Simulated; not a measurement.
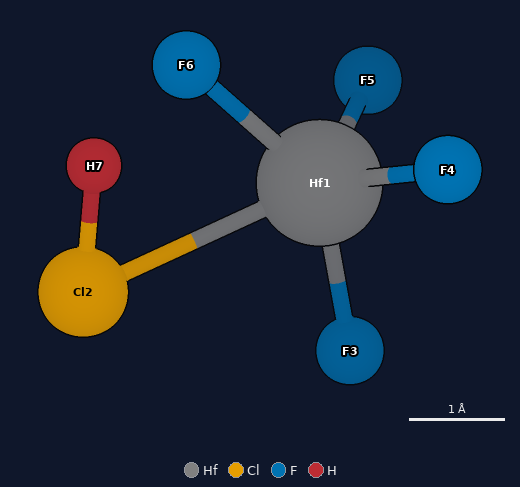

Fig. 1: The structure as given in the input (ball-and-stick view, seen at a tilt; atoms are numbered from 1 in the order of the input). Sticks mark near contacts.

Molecular dynamics, with input and output: HfHClF4 (part 1 of 3)

HfHClF4, computed with RKS PBE-D4/def2-SVP.

It belongs to a series of runs on one base structure; here: dynamics from the highest image of the converged band. Figures and captions count atoms from 1; the log counts them from 0 in places.

## Input
```yaml
crystal:
  periodic: [false, false, false]
  atoms:
    - { symbol: Hf, position_ang: [-0.386412, 0.0, -0.082051] }
    - { symbol: Cl, position_ang: [-0.007237, 1.0e-06, 2.655216] }
    - { symbol: F, position_ang: [1.531323, -1.0e-06, 0.011615] }
    - { symbol: F, position_ang: [-0.713642, 1.545767, -1.147499] }
    - { symbol: F, position_ang: [-0.713643, -1.545765, -1.147502] }
    - { symbol: F, position_ang: [-2.113019, -1.0e-06, 1.019983] }
    - { symbol: H, position_ang: [-1.33847, 0.0, 2.232738] }
basis:
  gaussian: { orbitals: def2-SVP }
hamiltonian:
  xc: pbe
  dispersion: d4
md:
  timestep: 0.5
  n_steps: 200
  ensemble: nve
  temperature: 300.0
  initial_velocities: maxwell_boltzmann
  seed: 10255
```

Machine: 2 threads of AMD EPYC (Zen 3), 32 GiB of memory available, shared host.

Run as:
```bash
dft run input.yaml --threads 2 --pin off --max-ram 3072MiB --backend cpu --events-out ev --progress --plain --runs-dir out
```

## Output
```
Engine: dft, x86_64-unknown-linux-gnu
Functional definition: PBE
  parameter kappa = 0.804
  parameter beta = 0.06672455060314922
  exchange = pbe_x(kappa = kappa, mu = beta*pi^2/3)
  correlation = pbe_c(beta = beta)
1159 factors; their error is unknown
mean field evaluation 1: about -24688.2474 eV, gradient 6.8e1 eV
mean field evaluation 2: about -24611.3140 eV, gradient 2.3e2 eV
mean field evaluation 4: about -24695.1811 eV, gradient 1.5e1 eV
mean field evaluation 8: about -24695.5723 eV, gradient 1.3e-1 eV
mean field evaluation 16: about -24695.4725 eV, gradient 9.0e-4 eV
mean field -24695.47249547 eV, -907.5418750162 hartree, gradient 1.7e-5 eV, S^2 0.000000; 0 other end points of the search recorded, 0 dependent functions left out
the calculation of the forces begins
reference -24695.47256842 eV, -907.5418776970 hartree; 33, 33 occupied and 78, 78 virtual orbitals, 1159 factors
md step     0: t =     0.00 fs  T =   300.0 K  F+E_penalty+E_count = -24695.61180139 eV  E_kin = 0.193890 eV  conserved = -24695.41791139 eV  (31 SCF iters)
these checks for a lower state are left out or cut short: starts, cluster_reference, orbital_swaps, neighbouring_geometries, increment
1159 factors; their error is unknown
mean field -24695.47237592 eV, -907.5418706228 hartree, gradient 8.1e-6 eV, S^2 0.000000; 0 other end points of the search recorded, 0 dependent functions left out
the calculation of the forces begins
reference -24695.47244889 eV, -907.5418733042 hartree; 33, 33 occupied and 78, 78 virtual orbitals, 1159 factors
md step     1: t =     0.50 fs  T =   299.8 K  F+E_penalty+E_count = -24695.61166080 eV  E_kin = 0.193747 eV  conserved = -24695.41791348 eV  (31 SCF iters, 3 dispersion substeps)
[... from here on the SCF iterations and repeated set-up lines of each step are left out, up to the last step ...]
md step     2: t =     1.00 fs  T =   298.4 K  F+E_penalty+E_count = -24695.61077646 eV  E_kin = 0.192865 eV  conserved = -24695.41791096 eV  (31 SCF iters, 3 dispersion substeps)
md step     3: t =     1.50 fs  T =   296.0 K  F+E_penalty+E_count = -24695.60920075 eV  E_kin = 0.191297 eV  conserved = -24695.41790354 eV  (31 SCF iters, 3 dispersion substeps)
md step     4: t =     2.00 fs  T =   292.7 K  F+E_penalty+E_count = -24695.60706245 eV  E_kin = 0.189171 eV  conserved = -24695.41789176 eV  (31 SCF iters, 3 dispersion substeps)
md step     5: t =     2.50 fs  T =   288.8 K  F+E_penalty+E_count = -24695.60455699 eV  E_kin = 0.186680 eV  conserved = -24695.41787710 eV  (31 SCF iters, 3 dispersion substeps)
md step     6: t =     3.00 fs  T =   284.8 K  F+E_penalty+E_count = -24695.60192260 eV  E_kin = 0.184061 eV  conserved = -24695.41786183 eV  (31 SCF iters, 3 dispersion substeps)
md step     7: t =     3.50 fs  T =   280.9 K  F+E_penalty+E_count = -24695.59940424 eV  E_kin = 0.181556 eV  conserved = -24695.41784868 eV  (31 SCF iters, 3 dispersion substeps)
md step     8: t =     4.00 fs  T =   277.5 K  F+E_penalty+E_count = -24695.59721128 eV  E_kin = 0.179371 eV  conserved = -24695.41784019 eV  (31 SCF iters, 3 dispersion substeps)
md step     9: t =     4.50 fs  T =   274.9 K  F+E_penalty+E_count = -24695.59547813 eV  E_kin = 0.177640 eV  conserved = -24695.41783815 eV  (31 SCF iters, 3 dispersion substeps)
md step    10: t =     5.00 fs  T =   272.9 K  F+E_penalty+E_count = -24695.59423745 eV  E_kin = 0.176394 eV  conserved = -24695.41784295 eV  (31 SCF iters, 3 dispersion substeps)
md step    11: t =     5.50 fs  T =   271.6 K  F+E_penalty+E_count = -24695.59341380 eV  E_kin = 0.175560 eV  conserved = -24695.41785358 eV  (31 SCF iters, 3 dispersion substeps)
md step    12: t =     6.00 fs  T =   270.7 K  F+E_penalty+E_count = -24695.59283940 eV  E_kin = 0.174972 eV  conserved = -24695.41786766 eV  (31 SCF iters, 3 dispersion substeps)
md step    13: t =     6.50 fs  T =   269.9 K  F+E_penalty+E_count = -24695.59228947 eV  E_kin = 0.174407 eV  conserved = -24695.41788263 eV  (31 SCF iters, 3 dispersion substeps)
md step    14: t =     7.00 fs  T =   268.7 K  F+E_penalty+E_count = -24695.59152623 eV  E_kin = 0.173631 eV  conserved = -24695.41789548 eV  (31 SCF iters, 3 dispersion substeps)
md step    15: t =     7.50 fs  T =   266.8 K  F+E_penalty+E_count = -24695.59034427 eV  E_kin = 0.172440 eV  conserved = -24695.41790396 eV  (31 SCF iters, 3 dispersion substeps)
md step    16: t =     8.00 fs  T =   264.1 K  F+E_penalty+E_count = -24695.58860585 eV  E_kin = 0.170699 eV  conserved = -24695.41790682 eV  (31 SCF iters, 3 dispersion substeps)
md step    17: t =     8.50 fs  T =   260.5 K  F+E_penalty+E_count = -24695.58626134 eV  E_kin = 0.168357 eV  conserved = -24695.41790386 eV  (31 SCF iters, 3 dispersion substeps)
md step    18: t =     9.00 fs  T =   256.0 K  F+E_penalty+E_count = -24695.58335328 eV  E_kin = 0.165458 eV  conserved = -24695.41789573 eV  (31 SCF iters, 3 dispersion substeps)
md step    19: t =     9.50 fs  T =   250.8 K  F+E_penalty+E_count = -24695.58000608 eV  E_kin = 0.162122 eV  conserved = -24695.41788386 eV  (49 SCF iters, 3 dispersion substeps)
md step    20: t =    10.00 fs  T =   245.3 K  F+E_penalty+E_count = -24695.57640515 eV  E_kin = 0.158535 eV  conserved = -24695.41786988 eV  (31 SCF iters, 3 dispersion substeps)
md step    21: t =    10.50 fs  T =   239.7 K  F+E_penalty+E_count = -24695.57277049 eV  E_kin = 0.154915 eV  conserved = -24695.41785556 eV  (31 SCF iters, 3 dispersion substeps)
md step    22: t =    11.00 fs  T =   234.4 K  F+E_penalty+E_count = -24695.56932859 eV  E_kin = 0.151486 eV  conserved = -24695.41784257 eV  (31 SCF iters, 3 dispersion substeps)
md step    23: t =    11.50 fs  T =   229.7 K  F+E_penalty+E_count = -24695.56628587 eV  E_kin = 0.148454 eV  conserved = -24695.41783227 eV  (31 SCF iters, 3 dispersion substeps)
md step    24: t =    12.00 fs  T =   225.9 K  F+E_penalty+E_count = -24695.56380605 eV  E_kin = 0.145980 eV  conserved = -24695.41782577 eV  (31 SCF iters, 3 dispersion substeps)
md step    25: t =    12.50 fs  T =   223.1 K  F+E_penalty+E_count = -24695.56199249 eV  E_kin = 0.144169 eV  conserved = -24695.41782379 eV  (31 SCF iters, 3 dispersion substeps)
md step    26: t =    13.00 fs  T =   221.3 K  F+E_penalty+E_count = -24695.56087667 eV  E_kin = 0.143050 eV  conserved = -24695.41782665 eV  (31 SCF iters, 3 dispersion substeps)
md step    27: t =    13.50 fs  T =   220.6 K  F+E_penalty+E_count = -24695.56041331 eV  E_kin = 0.142579 eV  conserved = -24695.41783427 eV  (31 SCF iters, 3 dispersion substeps)
md step    28: t =    14.00 fs  T =   220.7 K  F+E_penalty+E_count = -24695.56048284 eV  E_kin = 0.142637 eV  conserved = -24695.41784589 eV  (31 SCF iters, 3 dispersion substeps)
md step    29: t =    14.50 fs  T =   221.3 K  F+E_penalty+E_count = -24695.56090238 eV  E_kin = 0.143042 eV  conserved = -24695.41786042 eV  (31 SCF iters, 3 dispersion substeps)
md step    30: t =    15.00 fs  T =   222.1 K  F+E_penalty+E_count = -24695.56144477 eV  E_kin = 0.143569 eV  conserved = -24695.41787617 eV  (31 SCF iters, 3 dispersion substeps)
md step    31: t =    15.50 fs  T =   222.8 K  F+E_penalty+E_count = -24695.56186627 eV  E_kin = 0.143975 eV  conserved = -24695.41789096 eV  (31 SCF iters, 3 dispersion substeps)
md step    32: t =    16.00 fs  T =   222.9 K  F+E_penalty+E_count = -24695.56194119 eV  E_kin = 0.144039 eV  conserved = -24695.41790236 eV  (31 SCF iters, 3 dispersion substeps)
md step    33: t =    16.50 fs  T =   222.2 K  F+E_penalty+E_count = -24695.56149991 eV  E_kin = 0.143592 eV  conserved = -24695.41790807 eV  (31 SCF iters, 3 dispersion substeps)
md step    34: t =    17.00 fs  T =   220.6 K  F+E_penalty+E_count = -24695.56046454 eV  E_kin = 0.142558 eV  conserved = -24695.41790637 eV  (31 SCF iters, 3 dispersion substeps)
md step    35: t =    17.50 fs  T =   218.1 K  F+E_penalty+E_count = -24695.55887425 eV  E_kin = 0.140977 eV  conserved = -24695.41789675 eV  (31 SCF iters, 3 dispersion substeps)
md step    36: t =    18.00 fs  T =   215.1 K  F+E_penalty+E_count = -24695.55689138 eV  E_kin = 0.139011 eV  conserved = -24695.41788038 eV  (31 SCF iters, 3 dispersion substeps)
md step    37: t =    18.50 fs  T =   211.9 K  F+E_penalty+E_count = -24695.55478179 eV  E_kin = 0.136922 eV  conserved = -24695.41786018 eV  (31 SCF iters, 3 dispersion substeps)
md step    38: t =    19.00 fs  T =   208.9 K  F+E_penalty+E_count = -24695.55286796 eV  E_kin = 0.135028 eV  conserved = -24695.41784045 eV  (31 SCF iters, 3 dispersion substeps)
md step    39: t =    19.50 fs  T =   206.8 K  F+E_penalty+E_count = -24695.55146197 eV  E_kin = 0.133636 eV  conserved = -24695.41782610 eV  (31 SCF iters, 3 dispersion substeps)
md step    40: t =    20.00 fs  T =   205.7 K  F+E_penalty+E_count = -24695.55079203 eV  E_kin = 0.132972 eV  conserved = -24695.41782049 eV  (31 SCF iters, 3 dispersion substeps)
md step    41: t =    20.50 fs  T =   206.0 K  F+E_penalty+E_count = -24695.55094549 eV  E_kin = 0.133120 eV  conserved = -24695.41782563 eV  (31 SCF iters, 3 dispersion substeps)
md step    42: t =    21.00 fs  T =   207.3 K  F+E_penalty+E_count = -24695.55184132 eV  E_kin = 0.134001 eV  conserved = -24695.41784059 eV  (31 SCF iters, 3 dispersion substeps)
md step    43: t =    21.50 fs  T =   209.5 K  F+E_penalty+E_count = -24695.55324455 eV  E_kin = 0.135382 eV  conserved = -24695.41786208 eV  (31 SCF iters, 3 dispersion substeps)
md step    44: t =    22.00 fs  T =   211.9 K  F+E_penalty+E_count = -24695.55481682 eV  E_kin = 0.136931 eV  conserved = -24695.41788542 eV  (31 SCF iters, 3 dispersion substeps)
md step    45: t =    22.50 fs  T =   214.0 K  F+E_penalty+E_count = -24695.55618869 eV  E_kin = 0.138283 eV  conserved = -24695.41790589 eV  (31 SCF iters, 3 dispersion substeps)
md step    46: t =    23.00 fs  T =   215.2 K  F+E_penalty+E_count = -24695.55703350 eV  E_kin = 0.139114 eV  conserved = -24695.41791983 eV  (31 SCF iters, 3 dispersion substeps)
md step    47: t =    23.50 fs  T =   215.4 K  F+E_penalty+E_count = -24695.55712508 eV  E_kin = 0.139200 eV  conserved = -24695.41792534 eV  (31 SCF iters, 3 dispersion substeps)
md step    48: t =    24.00 fs  T =   214.2 K  F+E_penalty+E_count = -24695.55636874 eV  E_kin = 0.138447 eV  conserved = -24695.41792218 eV  (31 SCF iters, 3 dispersion substeps)
md step    49: t =    24.50 fs  T =   211.8 K  F+E_penalty+E_count = -24695.55480461 eV  E_kin = 0.136892 eV  conserved = -24695.41791212 eV  (31 SCF iters, 3 dispersion substeps)
md step    50: t =    25.00 fs  T =   208.4 K  F+E_penalty+E_count = -24695.55258573 eV  E_kin = 0.134688 eV  conserved = -24695.41789723 eV  (31 SCF iters, 3 dispersion substeps)
md step    51: t =    25.50 fs  T =   204.3 K  F+E_penalty+E_count = -24695.54994331 eV  E_kin = 0.132063 eV  conserved = -24695.41788022 eV  (49 SCF iters, 3 dispersion substeps)
md step    52: t =    26.00 fs  T =   200.0 K  F+E_penalty+E_count = -24695.54714447 eV  E_kin = 0.129281 eV  conserved = -24695.41786363 eV  (31 SCF iters, 3 dispersion substeps)
md step    53: t =    26.50 fs  T =   195.9 K  F+E_penalty+E_count = -24695.54445156 eV  E_kin = 0.126602 eV  conserved = -24695.41784964 eV  (31 SCF iters, 3 dispersion substeps)
md step    54: t =    27.00 fs  T =   192.2 K  F+E_penalty+E_count = -24695.54208705 eV  E_kin = 0.124247 eV  conserved = -24695.41783986 eV  (31 SCF iters, 3 dispersion substeps)
md step    55: t =    27.50 fs  T =   189.3 K  F+E_penalty+E_count = -24695.54020695 eV  E_kin = 0.122372 eV  conserved = -24695.41783533 eV  (31 SCF iters, 3 dispersion substeps)
md step    56: t =    28.00 fs  T =   187.3 K  F+E_penalty+E_count = -24695.53888372 eV  E_kin = 0.121047 eV  conserved = -24695.41783648 eV  (31 SCF iters, 3 dispersion substeps)
md step    57: t =    28.50 fs  T =   186.1 K  F+E_penalty+E_count = -24695.53809905 eV  E_kin = 0.120256 eV  conserved = -24695.41784316 eV  (31 SCF iters, 3 dispersion substeps)
md step    58: t =    29.00 fs  T =   185.5 K  F+E_penalty+E_count = -24695.53774649 eV  E_kin = 0.119892 eV  conserved = -24695.41785462 eV  (31 SCF iters, 3 dispersion substeps)
md step    59: t =    29.50 fs  T =   185.3 K  F+E_penalty+E_count = -24695.53764399 eV  E_kin = 0.119775 eV  conserved = -24695.41786949 eV  (31 SCF iters, 3 dispersion substeps)
md step    60: t =    30.00 fs  T =   185.2 K  F+E_penalty+E_count = -24695.53755610 eV  E_kin = 0.119670 eV  conserved = -24695.41788587 eV  (31 SCF iters, 3 dispersion substeps)
md step    61: t =    30.50 fs  T =   184.6 K  F+E_penalty+E_count = -24695.53722540 eV  E_kin = 0.119324 eV  conserved = -24695.41790154 eV  (31 SCF iters, 3 dispersion substeps)
md step    62: t =    31.00 fs  T =   183.3 K  F+E_penalty+E_count = -24695.53641026 eV  E_kin = 0.118497 eV  conserved = -24695.41791350 eV  (31 SCF iters, 3 dispersion substeps)
md step    63: t =    31.50 fs  T =   181.0 K  F+E_penalty+E_count = -24695.53492790 eV  E_kin = 0.117009 eV  conserved = -24695.41791938 eV  (31 SCF iters, 3 dispersion substeps)
md step    64: t =    32.00 fs  T =   177.6 K  F+E_penalty+E_count = -24695.53269308 eV  E_kin = 0.114776 eV  conserved = -24695.41791731 eV  (31 SCF iters, 3 dispersion substeps)
md step    65: t =    32.50 fs  T =   173.0 K  F+E_penalty+E_count = -24695.52974702 eV  E_kin = 0.111840 eV  conserved = -24695.41790660 eV  (31 SCF iters, 3 dispersion substeps)
md step    66: t =    33.00 fs  T =   167.7 K  F+E_penalty+E_count = -24695.52626650 eV  E_kin = 0.108378 eV  conserved = -24695.41788828 eV  (31 SCF iters, 3 dispersion substeps)
md step    67: t =    33.50 fs  T =   162.0 K  F+E_penalty+E_count = -24695.52254629 eV  E_kin = 0.104681 eV  conserved = -24695.41786523 eV  (31 SCF iters, 3 dispersion substeps)
md step    68: t =    34.00 fs  T =   156.4 K  F+E_penalty+E_count = -24695.51895303 eV  E_kin = 0.101111 eV  conserved = -24695.41784180 eV  (31 SCF iters, 3 dispersion substeps)
md step    69: t =    34.50 fs  T =   151.7 K  F+E_penalty+E_count = -24695.51585705 eV  E_kin = 0.098034 eV  conserved = -24695.41782287 eV  (31 SCF iters, 3 dispersion substeps)
md step    70: t =    35.00 fs  T =   148.1 K  F+E_penalty+E_count = -24695.51355667 eV  E_kin = 0.095744 eV  conserved = -24695.41781249 eV  (31 SCF iters, 3 dispersion substeps)
md step    71: t =    35.50 fs  T =   146.1 K  F+E_penalty+E_count = -24695.51221507 eV  E_kin = 0.094402 eV  conserved = -24695.41781284 eV  (31 SCF iters, 3 dispersion substeps)
md step    72: t =    36.00 fs  T =   145.4 K  F+E_penalty+E_count = -24695.51182720 eV  E_kin = 0.094004 eV  conserved = -24695.41782342 eV  (31 SCF iters, 3 dispersion substeps)
md step    73: t =    36.50 fs  T =   146.0 K  F+E_penalty+E_count = -24695.51222716 eV  E_kin = 0.094386 eV  conserved = -24695.41784126 eV  (31 SCF iters, 3 dispersion substeps)
md step    74: t =    37.00 fs  T =   147.4 K  F+E_penalty+E_count = -24695.51313306 eV  E_kin = 0.095271 eV  conserved = -24695.41786212 eV  (31 SCF iters, 3 dispersion substeps)
md step    75: t =    37.50 fs  T =   149.1 K  F+E_penalty+E_count = -24695.51421439 eV  E_kin = 0.096333 eV  conserved = -24695.41788113 eV  (31 SCF iters, 3 dispersion substeps)
md step    76: t =    38.00 fs  T =   150.5 K  F+E_penalty+E_count = -24695.51516427 eV  E_kin = 0.097270 eV  conserved = -24695.41789461 eV  (31 SCF iters, 3 dispersion substeps)
md step    77: t =    38.50 fs  T =   151.4 K  F+E_penalty+E_count = -24695.51575745 eV  E_kin = 0.097857 eV  conserved = -24695.41790086 eV  (32 SCF iters, 3 dispersion substeps)
md step    78: t =    39.00 fs  T =   151.6 K  F+E_penalty+E_count = -24695.51588242 eV  E_kin = 0.097983 eV  conserved = -24695.41789945 eV  (32 SCF iters, 3 dispersion substeps)
md step    79: t =    39.50 fs  T =   151.1 K  F+E_penalty+E_count = -24695.51554796 eV  E_kin = 0.097656 eV  conserved = -24695.41789156 eV  (31 SCF iters, 3 dispersion substeps)
md step    80: t =    40.00 fs  T =   150.1 K  F+E_penalty+E_count = -24695.51486642 eV  E_kin = 0.096987 eV  conserved = -24695.41787923 eV  (31 SCF iters, 3 dispersion substeps)
md step    81: t =    40.50 fs  T =   148.8 K  F+E_penalty+E_count = -24695.51402282 eV  E_kin = 0.096158 eV  conserved = -24695.41786482 eV  (31 SCF iters, 3 dispersion substeps)
md step    82: t =    41.00 fs  T =   147.6 K  F+E_penalty+E_count = -24695.51323809 eV  E_kin = 0.095388 eV  conserved = -24695.41785058 eV  (31 SCF iters, 3 dispersion substeps)
md step    83: t =    41.50 fs  T =   146.8 K  F+E_penalty+E_count = -24695.51273336 eV  E_kin = 0.094895 eV  conserved = -24695.41783839 eV  (50 SCF iters, 3 dispersion substeps)
md step    84: t =    42.00 fs  T =   146.8 K  F+E_penalty+E_count = -24695.51269969 eV  E_kin = 0.094870 eV  conserved = -24695.41782963 eV  (31 SCF iters, 3 dispersion substeps)
md step    85: t =    42.50 fs  T =   147.7 K  F+E_penalty+E_count = -24695.51327548 eV  E_kin = 0.095450 eV  conserved = -24695.41782513 eV  (31 SCF iters, 3 dispersion substeps)
md step    86: t =    43.00 fs  T =   149.6 K  F+E_penalty+E_count = -24695.51453218 eV  E_kin = 0.096707 eV  conserved = -24695.41782527 eV  (31 SCF iters, 3 dispersion substeps)
md step    87: t =    43.50 fs  T =   152.6 K  F+E_penalty+E_count = -24695.51646794 eV  E_kin = 0.098638 eV  conserved = -24695.41782994 eV  (31 SCF iters, 3 dispersion substeps)
md step    88: t =    44.00 fs  T =   156.5 K  F+E_penalty+E_count = -24695.51900855 eV  E_kin = 0.101170 eV  conserved = -24695.41783869 eV  (30 SCF iters, 3 dispersion substeps)
md step    89: t =    44.50 fs  T =   161.2 K  F+E_penalty+E_count = -24695.52201498 eV  E_kin = 0.104164 eV  conserved = -24695.41785066 eV  (31 SCF iters, 3 dispersion substeps)
md step    90: t =    45.00 fs  T =   166.2 K  F+E_penalty+E_count = -24695.52529697 eV  E_kin = 0.107432 eV  conserved = -24695.41786473 eV  (31 SCF iters, 3 dispersion substeps)
md step    91: t =    45.50 fs  T =   171.4 K  F+E_penalty+E_count = -24695.52863194 eV  E_kin = 0.110753 eV  conserved = -24695.41787938 eV  (31 SCF iters, 3 dispersion substeps)
md step    92: t =    46.00 fs  T =   176.2 K  F+E_penalty+E_count = -24695.53178864 eV  E_kin = 0.113896 eV  conserved = -24695.41789298 eV  (31 SCF iters, 3 dispersion substeps)
md step    93: t =    46.50 fs  T =   180.5 K  F+E_penalty+E_count = -24695.53455398 eV  E_kin = 0.116650 eV  conserved = -24695.41790377 eV  (31 SCF iters, 3 dispersion substeps)
md step    94: t =    47.00 fs  T =   183.9 K  F+E_penalty+E_count = -24695.53676075 eV  E_kin = 0.118851 eV  conserved = -24695.41791015 eV  (31 SCF iters, 3 dispersion substeps)
md step    95: t =    47.50 fs  T =   186.3 K  F+E_penalty+E_count = -24695.53831287 eV  E_kin = 0.120402 eV  conserved = -24695.41791092 eV  (31 SCF iters, 3 dispersion substeps)
md step    96: t =    48.00 fs  T =   187.7 K  F+E_penalty+E_count = -24695.53920366 eV  E_kin = 0.121298 eV  conserved = -24695.41790559 eV  (31 SCF iters, 3 dispersion substeps)
md step    97: t =    48.50 fs  T =   188.2 K  F+E_penalty+E_count = -24695.53952235 eV  E_kin = 0.121628 eV  conserved = -24695.41789472 eV  (31 SCF iters, 3 dispersion substeps)
md step    98: t =    49.00 fs  T =   188.1 K  F+E_penalty+E_count = -24695.53944489 eV  E_kin = 0.121565 eV  conserved = -24695.41787991 eV  (31 SCF iters, 3 dispersion substeps)
md step    99: t =    49.50 fs  T =   187.8 K  F+E_penalty+E_count = -24695.53920772 eV  E_kin = 0.121344 eV  conserved = -24695.41786375 eV  (31 SCF iters, 3 dispersion substeps)
md step   100: t =    50.00 fs  T =   187.6 K  F+E_penalty+E_count = -24695.53906717 eV  E_kin = 0.121218 eV  conserved = -24695.41784931 eV  (31 SCF iters, 3 dispersion substeps)
md step   101: t =    50.50 fs  T =   187.9 K  F+E_penalty+E_count = -24695.53925132 eV  E_kin = 0.121412 eV  conserved = -24695.41783949 eV  (31 SCF iters, 3 dispersion substeps)
md step   102: t =    51.00 fs  T =   188.9 K  F+E_penalty+E_count = -24695.53991511 eV  E_kin = 0.122079 eV  conserved = -24695.41783627 eV  (31 SCF iters, 3 dispersion substeps)
```

The PBE-D4/def2-SVP dynamics run behind this (7 atoms in its input) needed 7 min (wall time) on 2 threads of AMD EPYC 7R43 (Zen 3). The machine was shared, so the time is rough. The program was a development build.
